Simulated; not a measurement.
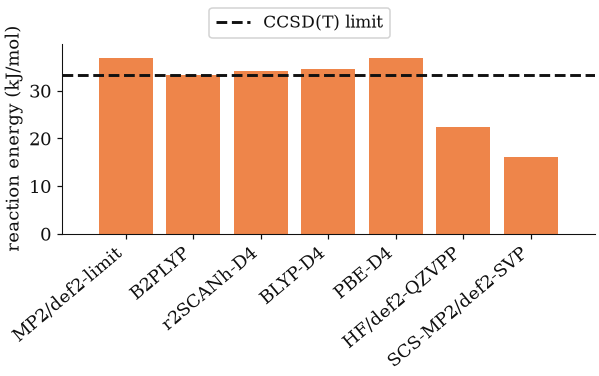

Electronic reaction energy of C₃H₉AlS (C[CH](C)[AlH][SH]) + CH₅N (CN) → C₄H₁₁N (CNC(C)C) + AlH₃S ([AlH2][SH]) (SMILES in brackets) at several levels (functionals in def2-TZVPP unless a basis is named), isolated molecules at PBE0-D4 triple-zeta geometries, minima by their frequencies, no zero-point or thermal terms. The line is frozen-core CCSD(T) at the basis limit (MP2 extrapolated from triple and quadruple zeta, plus CCSD(T) less MP2 in a smaller set). B2PLYP holds a correlation term that converges slowly with the basis, so part of the distance to the limit is basis error. No dispersion term is added to B2PLYP. The distance of SCS-MP2/def2-SVP to the limit includes basis error.

**What range do the values span, the line included?**

From 16.1 kJ/mol (SCS-MP2/def2-SVP) to 36.9 kJ/mol (PBE-D4).

**Which level comes closest to the line (CCSD(T) limit), and which misses most?**

Closest B2PLYP (33.2 kJ/mol), against 33.3 kJ/mol; farthest SCS-MP2/def2-SVP (16.1 kJ/mol).

Caveats: one conformer of each flexible molecule.
